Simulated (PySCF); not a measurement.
## Electronic structure of C$_{3}$H$_{6}$N$_{2}$Si in real space

The calculation's input:

```
{"job": {"kind": "uv", "xc": "CAM-B3LYP", "basis": "def2-SVPD", "nstates": 8, "ntriplets": 3}, "charge": 0, "multiplicity": 1}
N     -3.258874    -1.430263     0.375701
C     -2.539048    -0.546087     0.302104
C     -1.615677     0.554695     0.198549
C     -0.320158     0.085821    -0.415242
N      0.761304     0.235712     0.183154
Si     2.405762    -0.147590    -0.157387
H     -2.064189     1.321991    -0.441095
H     -1.425901     0.969483     1.191490
H     -0.427571    -0.384236    -1.401503
H      3.050310     1.161535    -0.106655
H      2.666851    -0.801625    -1.444327
H      2.768389    -1.020120     0.953961
```

Run with:

```sh
OMP_NUM_THREADS=1 python probes_run.py task.json out
```

Geometry: GFN2-xTB.

Computed with CAM-B3LYP/def2-SVPD, SCF density, gas phase in PySCF 2.14.0.

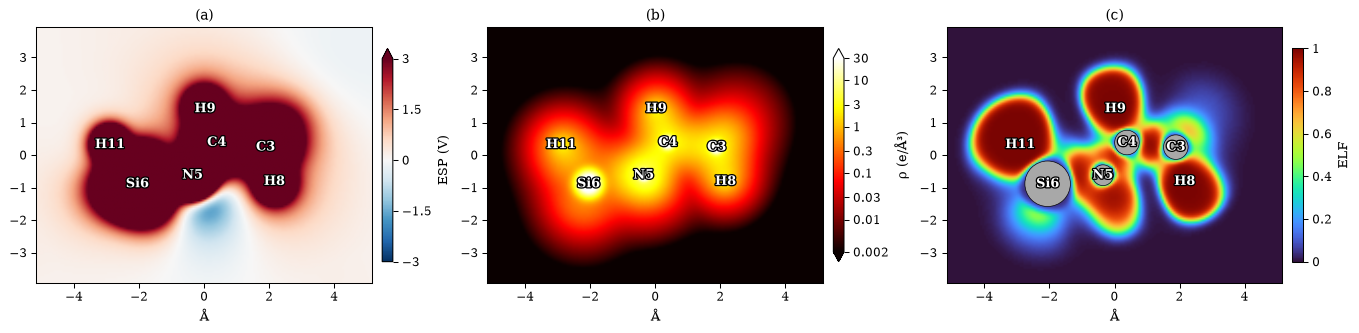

Figure 1. (a) electrostatic potential; (b) total electron density; (c) electron localisation function on the plane of atoms C3, C4 and H9. Grey discs cover the atomic cores in the ELF map.

Question: Describe what can be read from this map.

Answer: The plane passes through C, N, Si and H nuclei.
Si–N (1.72 Å): the density is about 1.1 e/Å³ at the midpoint; the ELF peaks at about 0.95 between the atoms, as expected for a shared but strongly polarised pair.
C–H (1.09 Å): the density is about 2 e/Å³ at the midpoint; the ELF climbs to about 1 towards the hydrogen, as it does in any bond to H (a covalent bond by its length).
C–N (1.25 Å): the density is about 2.9 e/Å³ at the midpoint; the ELF peaks at about 0.90 between the atoms; a multiple bond.
C–C (1.51 Å): ρ at the midpoint is about 1.7 e/Å³; the ELF peaks at about 0.95 between the atoms; a covalent bond.
Si–H (1.47 Å): ρ at the midpoint is about 0.79 e/Å³; the ELF climbs to about 1 towards the hydrogen.
The ELF also peaks beside N5, away from the bonds: lone-pair regions.
In this plane, outside the dense part of the molecule, the potential is most negative (−1.6 V) near N5.

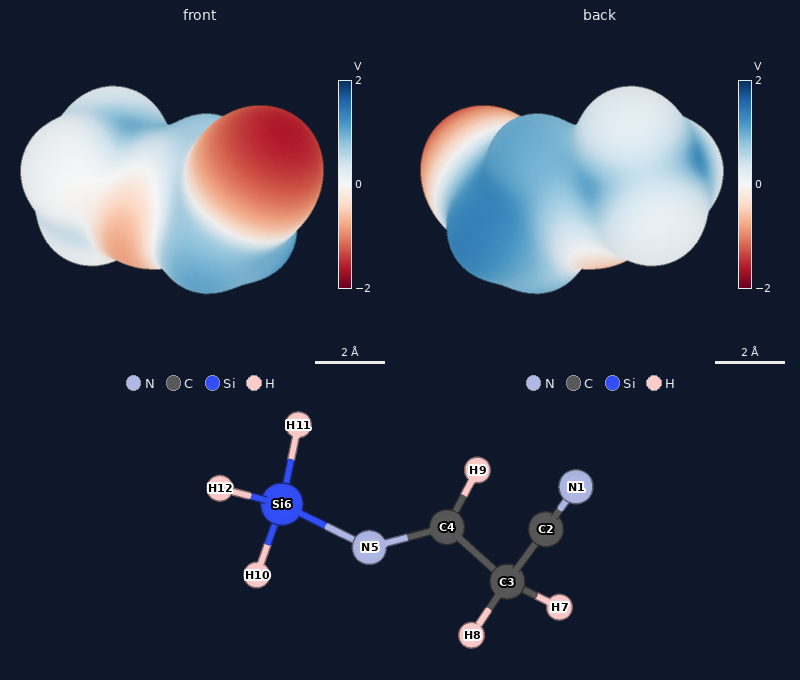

Figure 2. The molecular electrostatic potential painted on the density surface at 0.001 e/bohr³, seen from the front and from behind; red is negative and blue positive. The bare structure is drawn below in the same view.

Question: Where is the surface potential most negative and most positive?

Answer: The most negative region (about −1.6 V) lies over N1, the most positive (about +1.3 V) over C3, C4 and H7. N1 is a likely acceptor of a hydrogen bond.

Question: How polar is the molecule by this calculation?

Answer: Its dipole moment is 3.49 D.

The TDDFT CAM-B3LYP/def2-SVPD run behind this (12 atoms in its input) needed 39 s (wall time) on one thread of Intel Xeon at 2.7 GHz, with a peak memory of 0.74 GiB. The host was shared, so the time is rough.
